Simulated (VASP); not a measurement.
# How biaxial strain in the (110) plane changes InSb (F-43m)

How do the elastic response and the band edges of InSb follow biaxial strain in the (110) plane?

Calculated with VASP 6.6.1; PBEsol; plane waves and PAW (In_d, Sb), in the first sound run; inputs show where later runs differ.

## Step 1: The structure

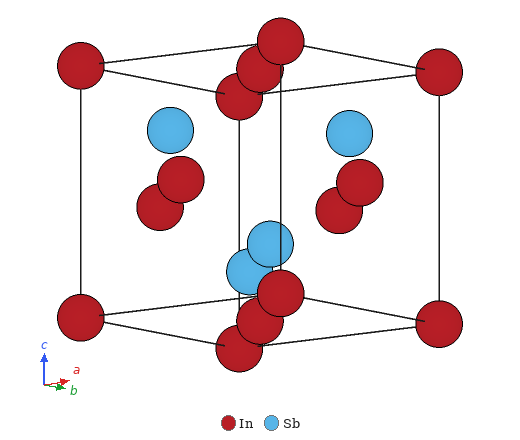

The starting structure, seen from a free direction (indium red, antimony blue). This picture shows the conventional cell, with its axes. Some periodic images of atoms are drawn too.

## Step 2: Relax the crystal, PBEsol

The series starts from the cell that this level prefers, so that zero strain is near zero stress.

This step took 2 runs in a row; the last is shown.

Level: PBEsol; plane waves and PAW (In_d, Sb).

File INCAR:

```
SYSTEM = InSb
PREC = Accurate
ENCUT = 450
EDIFF = 1E-07
NELM = 120
ISMEAR = 0
SIGMA = 0.02
LREAL = .FALSE.
ALGO = Normal
GGA = PS
NBANDS = 15
LASPH = .TRUE.
LORBIT = 11
LWAVE = .FALSE.
LCHARG = .FALSE.
KPAR = 12
IBRION = 2
NSW = 40
ISIF = 3
EDIFFG = -0.005
POTIM = 0.4
```

File POSCAR:

```
InSb
1.0
    0.0000000000      3.2608859940      3.2608859940
    3.2608859940      0.0000000000      3.2608859940
    3.2608859940      3.2608859940      0.0000000000
In Sb
1 1
Direct
    0.0000000000      0.0000000000      0.0000000000
    0.2500000000      0.2500000000      0.2500000000
```

File KPOINTS:

```
Automatic mesh
0
Gamma
8 8 8
0 0 0
```

PAW data sets: In_d and Sb (PBE family, release 64).

On the command line:

```bash
mpirun -np 12 vasp_std
```

Log:

```text
[banner, memory and clock lines left out]
running   12 mpi-ranks, on    1 nodes
[...]
|                                                                             |
|           W    W    AA    RRRRR   N    N  II  N    N   GGGG   !!!           |
|           W    W   A  A   R    R  NN   N  II  NN   N  G    G  !!!           |
|           W    W  A    A  R    R  N N  N  II  N N  N  G       !!!           |
|           W WW W  AAAAAA  RRRRR   N  N N  II  N  N N  G  GGG   !            |
|           WW  WW  A    A  R   R   N   NN  II  N   NN  G    G                |
|           W    W  A    A  R    R  N    N  II  N    N   GGGG   !!!           |
|                                                                             |
|     For optimal performance we recommend to set                             |
|       NCORE = 2 up to number-of-cores-per-socket                            |
|     NCORE specifies how many cores store one orbital (NPAR=cpu/NCORE).      |
|     This setting can greatly improve the performance of VASP for DFT.       |
[...]
|     You enforced a specific xc type in the INCAR file but a different       |
|     [... a line on the potential file left out ...]
|     I HOPE YOU KNOW WHAT YOU ARE DOING!                                     |
|                                                                             |

 LDA part: xc-table for (Slater+PW92), standard interpolation
 POSCAR, INCAR and KPOINTS ok, starting setup
[...]
entering main loop
       N       E                     dE             d eps       ncg     rms          rms(c)
DAV:   1     0.109302008088E+03    0.10930E+03   -0.73916E+03   870   0.106E+03
DAV:   2    -0.525982122985E+00   -0.10983E+03   -0.10683E+03   919   0.277E+02
DAV:   3    -0.763874222151E+01   -0.71128E+01   -0.70817E+01  1108   0.755E+01
DAV:   4    -0.782722606850E+01   -0.18848E+00   -0.18838E+00  1080   0.143E+01
[...]
DAV:  11    -0.769585218227E+01   -0.21064E-04   -0.36290E-05   975   0.516E-02    0.226E-02
DAV:  12    -0.769585279630E+01   -0.61403E-06   -0.13049E-06  1070   0.963E-03    0.597E-03
DAV:  13    -0.769585275130E+01    0.44997E-07   -0.60730E-07  1024   0.604E-03
   1 F= -.76958528E+01 E0= -.76958226E+01  d E =-.769585E+01
[...]
reached required accuracy - stopping structural energy minimisation
```

Elapsed: 3.4 s, on 12 MPI ranks of Intel Xeon 6975P-C (Granite Rapids), shared host; peak memory 2.4 GiB; 29 s of CPU time.

The logs omit lines about the potential files and the build; timing stands in the text.

OUTCAR, selected parts (step 2):

```text
  Total       -0.0015933     -0.0015933     -0.0015933      0.0000000     -0.0000000      0.0000000
  in kB       -0.0368110     -0.0368110     -0.0368110      0.0000000     -0.0000000      0.0000000
  external PRESSURE =      -0.0368110 kB  Pullay stress =       0.0000000 kB

 POSITION                                       TOTAL-FORCE (eV/Angst)
 -----------------------------------------------------------------------------------
      0.00000      0.00000      0.00000         0.000000      0.000000      0.000000
      1.63044      1.63044      1.63044        -0.000000     -0.000000     -0.000000
 -----------------------------------------------------------------------------------
    total drift:                               -0.000000     -0.000000     -0.000000

  FREE ENERGIE OF THE ION-ELECTRON SYSTEM (eV)
  ---------------------------------------------------
  free  energy   TOTEN  =        -7.6958527513 eV

  energy  without entropy=       -7.6957924926  energy(sigma->0) =       -7.69582262

 reached required accuracy - stopping structural energy minimisation

[... 3 further parts left out ...]
[key lines of the parts left out:]
E-fermi :   4.7638
```

Read from the output:

- energy(sigma→0) of the program: -7.6958 eV
- stress, compression positive: 0.00 along [110], 0.00 across it (mean), GPa
- volume: 69.348 Å³
- ionic steps: 1

## Step 3: Strain along the normal, PBEsol

One member in full: the plane is strained by -0.5 %, and the strain along the normal is moved by secant steps until the normal stress is under 0.012 GPa or five steps are spent; the atoms relax at each step.

This step took 2 runs, each at a new trial strain with the atoms of the one before; the last is shown.

Level: PBEsol; plane waves and PAW (In_d, Sb); cell typed or built by script.

Changes to INCAR since step 2:

```diff
@@ -15,7 +15,7 @@
 LCHARG = .FALSE.
-KPAR = 12
-IBRION = 2
-NSW = 40
-ISIF = 3
-EDIFFG = -0.005
-POTIM = 0.4
+KPAR = 3
+IBRION = 1
+NSW = 25
+ISIF = 2
+EDIFFG = -0.004
+POTIM = 0.3
```

File POSCAR:

```
InSb
1.0
    0.0145524720      3.2591340360      3.2445815640
    3.2591340360      0.0145524720      3.2445815640
    3.2736865070      3.2736865070      0.0000000000
In Sb
1 1
Direct
    0.0007235202      0.0007235202      0.9992764798
    0.2492764798      0.2492764798      0.2507235202
```

KPOINTS is that of step 2.

On the command line:

```bash
mpirun -np 3 vasp_std
```

Log:

```text
[banner, memory and clock lines left out]
running    3 mpi-ranks, on    1 nodes
[...]
[... a notice as in an earlier step ...]

 LDA part: xc-table for (Slater+PW92), standard interpolation
 POSCAR, INCAR and KPOINTS ok, starting setup
[...]
entering main loop
       N       E                     dE             d eps       ncg     rms          rms(c)
DAV:   1     0.105640469079E+03    0.10564E+03   -0.73140E+03  2850   0.106E+03
DAV:   2    -0.114836496145E+01   -0.10679E+03   -0.10358E+03  3144   0.267E+02
DAV:   3    -0.765568125338E+01   -0.65073E+01   -0.64713E+01  3627   0.723E+01
DAV:   4    -0.782881129200E+01   -0.17313E+00   -0.17309E+00  3572   0.140E+01
[...]
DAV:  11    -0.769500055678E+01   -0.20384E-04   -0.36159E-05  3284   0.525E-02    0.225E-02
DAV:  12    -0.769500117414E+01   -0.61737E-06   -0.13142E-06  3724   0.969E-03    0.586E-03
DAV:  13    -0.769500110009E+01    0.74052E-07   -0.60291E-07  3494   0.624E-03
   1 F= -.76950011E+01 E0= -.76949798E+01  d E =-.769500E+01
 BRION: g(F)=  0.332E-05 g(S)=  0.000E+00
[...]
N       E                     dE             d eps       ncg     rms          rms(c)
DAV:   1    -0.769500316176E+01   -0.19876E-05   -0.27124E-04  3676   0.998E-02    0.356E-03
DAV:   2    -0.769500371172E+01   -0.54996E-06   -0.54483E-06  4169   0.207E-02    0.107E-03
DAV:   3    -0.769500372465E+01   -0.12928E-07   -0.60359E-08  2525   0.206E-03
   2 F= -.76950037E+01 E0= -.76949826E+01  d E =-.262455E-05
 BRION: g(F)=  0.110E-05 g(S)=  0.000E+00 retain N=  1 mean eig= 2.36
 eig:   2.357
[...]
N       E                     dE             d eps       ncg     rms          rms(c)
DAV:   1    -0.769500434454E+01   -0.63283E-06   -0.50215E-04  3592   0.136E-01    0.455E-03
DAV:   2    -0.769500533572E+01   -0.99117E-06   -0.10167E-05  4214   0.283E-02    0.143E-03
DAV:   3    -0.769500534628E+01   -0.10561E-07   -0.10597E-07  2662   0.269E-03
   3 F= -.76950053E+01 E0= -.76949845E+01  d E =-.162163E-05
 BRION: g(F)=  0.827E-08 g(S)=  0.000E+00 retain N=  1 mean eig= 2.58
 eig:   2.581
 reached required accuracy - stopping structural energy minimisation
```

Elapsed: 16 s, on 3 MPI ranks; peak memory 0.69 GiB; 40 s of CPU time.

From OUTCAR (step 3):

```text
  Total        0.0963089      0.0963089      0.1486469     -0.0993712      0.0000000      0.0000000
  in kB        2.2386821      2.2386821      3.4552703     -2.3098641      0.0000000      0.0000000
  external PRESSURE =       2.6442115 kB  Pullay stress =       0.0000000 kB

 POSITION                                       TOTAL-FORCE (eV/Angst)
 -----------------------------------------------------------------------------------
      3.27369      3.27369      0.00521         0.000000      0.000000      0.000378
      1.63684      1.63684      1.61708        -0.000000     -0.000000     -0.000378
 -----------------------------------------------------------------------------------
    total drift:                               -0.000001     -0.000001     -0.001609

  FREE ENERGIE OF THE ION-ELECTRON SYSTEM (eV)
  ---------------------------------------------------
  free  energy   TOTEN  =        -7.6950053463 eV

  energy  without entropy=       -7.6949635939  energy(sigma->0) =       -7.69498447

[... 1 part as in an earlier step ...]

[... 3 further parts left out ...]
[key lines of the parts left out:]
E-fermi :   4.8406
```

This run gave:

```
energy(sigma→0) of the program : -7.6950 eV
stress, compression positive   : -0.01 along [110], 0.40 across it (mean), GPa
ionic steps                    : 3
```

## Step 4: Band edges, TB-mBJ with spin-orbit coupling

Short lines in KPOINTS_OPT sample the zone centre along and across the axis, for masses, and the other valleys.

Level: TB-mBJ, spin-orbit coupling; plane waves and PAW (In_d, Sb); cell typed or built by script.

File INCAR:

```
SYSTEM = InSb
PREC = Accurate
ENCUT = 450
EDIFF = 1E-06
NELM = 150
ISMEAR = 0
SIGMA = 0.02
LREAL = .FALSE.
ALGO = Normal
METAGGA = MBJ
LASPH = .TRUE.
LNONCOLLINEAR = .TRUE.
MAGMOM = 0 0 0 0 0 0
NBANDS = 28
GGA_COMPAT = .FALSE.
LSORBIT = .TRUE.
LWAVE = .FALSE.
LCHARG = .FALSE.
KPAR = 3
```

File POSCAR:

```
InSb
1.0
    0.0145524720      3.2591340360      3.2445815640
    3.2591340360      0.0145524720      3.2445815640
    3.2736865070      3.2736865070      0.0000000000
In Sb
1 1
Direct
    0.0008031177      0.0008031177      0.9991968823
    0.2491968823      0.2491968823      0.2508031177
```

File KPOINTS:

```
Automatic mesh
0
Gamma
6 6 6
0 0 0
```

File KPOINTS_OPT:

```
Line mode
6
Line-mode
Reciprocal
  0.00000000   0.00000000   0.00000000
  0.01842096   0.01842096   0.03684192

  0.00000000   0.00000000   0.00000000
 -0.01825719   0.01825719  -0.00000000

  0.31000000   0.31000000   0.00000000
  0.50000000   0.50000000   0.00000000

  0.00000000   0.31000000   0.31000000
  0.00000000   0.50000000   0.50000000

  0.45000000   0.45000000   0.45000000
  0.50000000   0.50000000   0.50000000

  0.45000000   0.00000000   0.00000000
  0.50000000   0.00000000   0.00000000

  0.42500000   0.42500000   0.00000000
  0.42511580   0.45093536   0.02605117

  0.50000000   0.50000000   0.50000000
  0.48174281   0.51825719   0.50000000
```

On the command line:

```bash
mpirun -np 3 vasp_ncl
```

Log:

```text
[banner, memory and clock lines left out]
running    3 mpi-ranks, on    1 nodes
[...]
[... a notice as in an earlier step ...]

 LDA part: xc-table for (None), standard interpolation
 POSCAR, INCAR and KPOINTS ok, starting setup
[...]
entering main loop
       N       E                     dE             d eps       ncg     rms          rms(c)
DAV:   1     0.732669550536E+03    0.73267E+03   -0.69877E+03  4200   0.116E+03
DAV:   2     0.599923595454E+03   -0.13275E+03   -0.12867E+03  4356   0.312E+02
DAV:   3     0.588234415808E+03   -0.11689E+02   -0.11541E+02  5300   0.111E+02
DAV:   4     0.587772123439E+03   -0.46229E+00   -0.46148E+00  5268   0.240E+01
[...]
DAV:  32     0.589388050438E+03    0.35811E-05   -0.15070E-09  2192   0.336E-04    0.541E-05
DAV:  33     0.589388052636E+03    0.21977E-05   -0.10670E-09  2184   0.276E-04    0.656E-05
DAV:  34     0.589388052824E+03    0.18796E-06   -0.81076E-10  2184   0.221E-04
   1 F= 0.58938805E+03 E0= 0.58938805E+03  d E =-.944412E-12  mag=    -0.0000     0.0000     0.0000
 Start KPOINTS_OPT (optional k-point list driver)
k-point batch [1-48\48]
       N       E                     dE             ncg
DAV:   1     0.276802646092E+04   -0.13046E+05     2688
DAV:   2    -0.354016975059E+04   -0.63082E+04     2788
DAV:   3    -0.419890994172E+04   -0.65874E+03     3384
DAV:   4    -0.422684079914E+04   -0.27931E+02     3344
[...]
DAV:   8    -0.422907365484E+04   -0.47930E-04     4000
DAV:   9    -0.422907365624E+04   -0.13948E-05     2376
DAV:  10    -0.422907365651E+04   -0.27904E-06     1876
```

Elapsed: 2.6 min, on 3 MPI ranks; peak memory 1.7 GiB.

Parts of OUTCAR (step 4):

```text
  LATTYP: Found a body centered orthorhombic cell.
 ALAT       =     4.5885312520
 B/A-ratio  =     1.0089703225
 C/A-ratio  =     1.4142135624

 Subroutine GETGRP returns: Found  4 space group operations
 (whereof  4 operations were pure point group operations)

The static configuration has the point symmetry C_2v.

 Found     75 irreducible k-points:

   k-points           NKPTS =     75   k-points in BZ     NKDIM =     75   number of bands    NBANDS=     28

   dimension x,y,z NGX =    32 NGY =   32 NGZ =   32
   dimension x,y,z NGXF=    64 NGYF=   64 NGZF=   64

   ENCUT  =  450.0 eV  33.07 Ry    5.75 a.u.   7.95  7.95  8.01*2*pi/ulx,y,z

   NELECT =      18.0000    total number of electrons

 E-fermi :   5.2431

 k-point     1 :       0.0000    0.0000    0.0000
  band No.  band energies     occupation
    ...
     14       4.4433      1.00000
     15       5.1187      1.00000
     16       5.1187      1.00000
     17       5.1587      1.00000
     18       5.1587      1.00000
     19       5.3439      0.00000
     20       5.3439      0.00000
     21       7.9311      0.00000
     22       7.9311      0.00000
     23       8.2885      0.00000
    ...

 k-point     2 :       0.1667   -0.0000    0.0000
  band No.  band energies     occupation
    ...
     14       2.7303      1.00000
     15       4.3709      1.00000
     16       4.3755      1.00000
     17       4.8154      1.00000
     18       4.8217      1.00000
     19       6.3183      0.00000
     20       6.3215      0.00000
     21       8.4769      0.00000
     22       8.4797      0.00000
     23       8.7236      0.00000
    ...

  Total      -46.3473220    -46.3473220    -46.2548907     -0.1096483     -0.0000000     -0.0000000
  in kB    -1077.3349560  -1077.3349560  -1075.1864077     -2.5487540     -0.0000002     -0.0000002
  external PRESSURE =   -1076.6187732 kB  Pullay stress =       0.0000000 kB

 POSITION                                       TOTAL-FORCE (eV/Angst)
 -----------------------------------------------------------------------------------
      3.27369      3.27369      0.00521        -0.000000     -0.000000     -0.042633
      1.63684      1.63684      1.61708         0.000000      0.000000      0.042633
 -----------------------------------------------------------------------------------
    total drift:                               -0.000000     -0.000000     -0.043756

  FREE ENERGIE OF THE ION-ELECTRON SYSTEM (eV)
  ---------------------------------------------------
  free  energy   TOTEN  =       589.3880528239 eV

  energy  without entropy=      589.3880528239  energy(sigma->0) =      589.38805282

 Spin-Orbit-Coupling matrix elements
 Ion:    1  E_soc:     -0.0695144
 Ion:    2  E_soc:     -0.1234387

[... 1 part as in an earlier step ...]

[... 7 further parts left out ...]
```

## Step 5: Band edges, r2SCAN with spin-orbit coupling

Short lines in KPOINTS_OPT sample the zone centre along and across the axis, for masses, and the other valleys.

Level: r2SCAN, spin-orbit coupling; plane waves and PAW (In_d, Sb); cell typed or built by script.

Changes to INCAR since step 4:

```diff
@@ -4,3 +4,3 @@
 EDIFF = 1E-06
-NELM = 150
+NELM = 100
 ISMEAR = 0
@@ -9,3 +9,3 @@
 ALGO = Normal
-METAGGA = MBJ
+METAGGA = R2SCAN
 LASPH = .TRUE.
```

POSCAR is that of step 4.

KPOINTS is that of step 4.

KPOINTS_OPT is that of step 4.

On the command line:

```bash
mpirun -np 3 vasp_ncl
```

Log:

```text
[... set-up lines as in an earlier step ...]
 entering main loop
       N       E                     dE             d eps       ncg     rms          rms(c)
DAV:   1     0.989269731834E+02    0.98927E+02   -0.72606E+03  4200   0.121E+03
DAV:   2    -0.386148475768E+02   -0.13754E+03   -0.13333E+03  4340   0.325E+02
DAV:   3    -0.513987749252E+02   -0.12784E+02   -0.12629E+02  5304   0.118E+02
DAV:   4    -0.519001357791E+02   -0.50136E+00   -0.50041E+00  5100   0.258E+01
[...]
DAV:  12    -0.488372424681E+02   -0.10259E-04   -0.21492E-05  4756   0.495E-02    0.166E-02
DAV:  13    -0.488372436692E+02   -0.12010E-05   -0.49072E-06  3836   0.253E-02    0.637E-03
DAV:  14    -0.488372435114E+02    0.15774E-06   -0.84413E-07  3352   0.180E-02
   1 F= -.48837244E+02 E0= -.48837225E+02  d E =-.371504E-04  mag=    -0.0000     0.0000     0.0000
 Start KPOINTS_OPT (optional k-point list driver)
k-point batch [1-48\48]
       N       E                     dE             ncg
DAV:   1     0.275677934719E+04   -0.13057E+05     2688
DAV:   2    -0.377691395261E+04   -0.65337E+04     2800
DAV:   3    -0.443208093899E+04   -0.65517E+03     3404
DAV:   4    -0.445865051644E+04   -0.26570E+02     3212
DAV:   5    -0.446036958659E+04   -0.17191E+01     4544
DAV:   6    -0.446038592772E+04   -0.16341E-01     3324
DAV:   7    -0.446038709814E+04   -0.11704E-02     4520
DAV:   8    -0.446038711624E+04   -0.18101E-04     3192
DAV:   9    -0.446038711694E+04   -0.69888E-06     2076
```

Wall time 3.8 min (3 MPI ranks); peak memory 1.5 GiB.

OUTCAR, selected parts (step 5):

```text
  Total        0.4735940      0.4735940      0.5232935     -0.0993452      0.0000000      0.0000000
  in kB       11.0086058     11.0086058     12.1638620     -2.3092613      0.0000000      0.0000000
  external PRESSURE =      11.3936912 kB  Pullay stress =       0.0000000 kB

 POSITION                                       TOTAL-FORCE (eV/Angst)
 -----------------------------------------------------------------------------------
      3.27369      3.27369      0.00521         0.000000      0.000000      0.004065
      1.63684      1.63684      1.61708        -0.000000     -0.000000     -0.004065
 -----------------------------------------------------------------------------------
    total drift:                               -0.000001     -0.000001     -0.000868

  FREE ENERGIE OF THE ION-ELECTRON SYSTEM (eV)
  ---------------------------------------------------
  free  energy   TOTEN  =       -48.8372435114 eV

  energy  without entropy=      -48.8372063610  energy(sigma->0) =      -48.83722494

[... 2 parts as in an earlier step ...]

[... 1 further part left out ...]
[key lines of the parts left out:]
E-fermi :   5.0171
```

Numbers from this step:

| Property | Result |
| --- | --- |
| energy(sigma→0) of the program | -48.8372 eV |
| stress, compression positive | 0.87 along [110], 1.27 across it (mean), GPa |

The run ends at a pressure of 1.14 GPa, with forces up to 0.0041 eV/Å.

(Part 1 of 2 ends here.)

[Lines on the potential files, build, host, timing and source positions are cut from VASP's logs without a mark.]

[Logs are printed without paths, hosts, clocks, repeated set-up lines and the standing remarks that a program may print on its own settings, such as how far it seeks lower states.]

[Hosts, paths, dates, database ids (printed as entryN), source tags and the programs' standing remarks are cut or masked in the printed files.]

[In band tables of VASP the shares of atoms and orbitals are scaled to a sum of 1 inside the atoms' spheres.]
